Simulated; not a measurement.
# C5H11Si: single-point calculation

System: C5H11Si, multiplicity 2.
Method: MP2/def2-SVP, UHF.

The geometry was optimised with PBE0/def2-SVP.

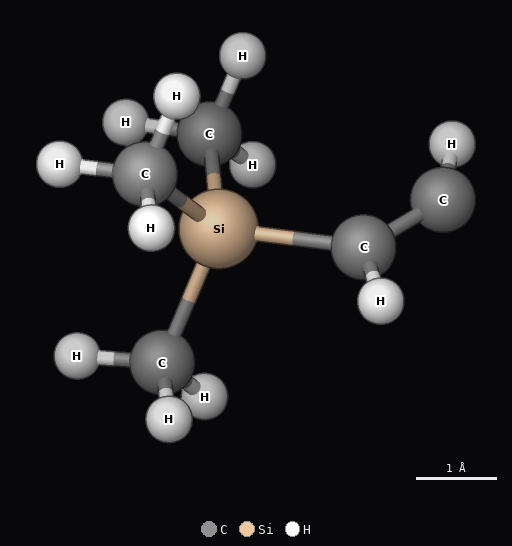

*The structure as given in the input (ball-and-stick view, seen at a tilt).*

Bond lengths as drawn: C–C 1.31 Å, C–H 1.09 to 1.10 Å and C–Si 1.88 to 1.90 Å.

**Summary**

```csv
quantity,value
outcome,converged
total energy,−485.161206 hartree
SCF energy,−484.401517 hartree
MP2 energy,−485.161206 hartree
correlation energy,−0.759689 hartree
basis functions,143
⟨S²⟩,0.954
SCF solution under orbital rotations,stable
hardware,"8 threads of Arm Neoverse V2, 24 GiB of memory available, shared host"
wall time,1.4 s (CPU time 9.3 s)
peak memory,0.4 GiB
```

**Notes**

⟨S²⟩ is 0.95 against 0.75 for a pure state: the solution is spin-contaminated.

**Input**
```yaml
crystal:
  periodic: [false, false, false]
  atoms:
    - {symbol: C, position_ang: [-2.433795, -0.563900, 0.453095]}
    - {symbol: C, position_ang: [-1.604022, 0.038525, -0.367833]}
    - {symbol: Si, position_ang: [0.274069, 0.100331, -0.110781]}
    - {symbol: C, position_ang: [0.720167, -0.818804, 1.468617]}
    - {symbol: C, position_ang: [0.800249, 1.905560, 0.008635]}
    - {symbol: C, position_ang: [1.106125, -0.705085, -1.597039]}
    - {symbol: H, position_ang: [-2.356883, -1.128764, 1.385545]}
    - {symbol: H, position_ang: [-2.008593, 0.542027, -1.263068]}
    - {symbol: H, position_ang: [0.236112, -0.364167, 2.347266]}
    - {symbol: H, position_ang: [1.808901, -0.793770, 1.635326]}
    - {symbol: H, position_ang: [0.413183, -1.875314, 1.417864]}
    - {symbol: H, position_ang: [0.320445, 2.401843, 0.866689]}
    - {symbol: H, position_ang: [1.892033, 1.990493, 0.132697]}
    - {symbol: H, position_ang: [0.521708, 2.461485, -0.900741]}
    - {symbol: H, position_ang: [0.808298, -1.760912, -1.693422]}
    - {symbol: H, position_ang: [0.832278, -0.191335, -2.532277]}
    - {symbol: H, position_ang: [2.203527, -0.667864, -1.502583]}
basis:
  gaussian:
    orbitals: def2-SVP
magnetization:
  spin_polarized: true
  initial_magnetization: 1
correlation:
  method: mp2
  frozen_orbitals: {C: 1, H: 0, Si: 5}
```

Launch command:
```bash
dft run molecule.yaml --threads 8 --pin off --max-ram 17400MiB --events-out events.jsonl --progress --plain --runs-dir runs
```

**The program's output**
```
Functional definition: HF
  name "HF"
  exchange = exact_x
  correlation = 0
1475 factors; integrals over basis functions are off by at most 1.2e-3 eV
mean field evaluation 1: about -13176.5430 eV, gradient 2.6e1 eV
mean field evaluation 2: about -13176.5480 eV, gradient 2.6e1 eV
mean field evaluation 4: about -13180.9783 eV, gradient 3.0e0 eV
mean field evaluation 8: about -13181.1721 eV, gradient 6.0e-1 eV
mean field -13181.23678695 eV, -484.4015173574 hartree, gradient 3.0e-6 eV, S^2 0.954167; 0 other end points of the search recorded, 0 dependent functions left out
10 core orbitals not correlated: weight in the atoms' cores, before any rotation towards them, 1.000 or more for the frozen orbitals, at most 0.000 for the correlated occupied ones
reference -13181.23678695 eV, -484.4015173574 hartree; 18, 17 occupied and 115, 116 virtual orbitals, 1475 factors
second order -20.67218849 eV of doubles, -0.00000000 eV of singles
Total energy: -13201.90897545 eV, -485.1612062724 hartree
```
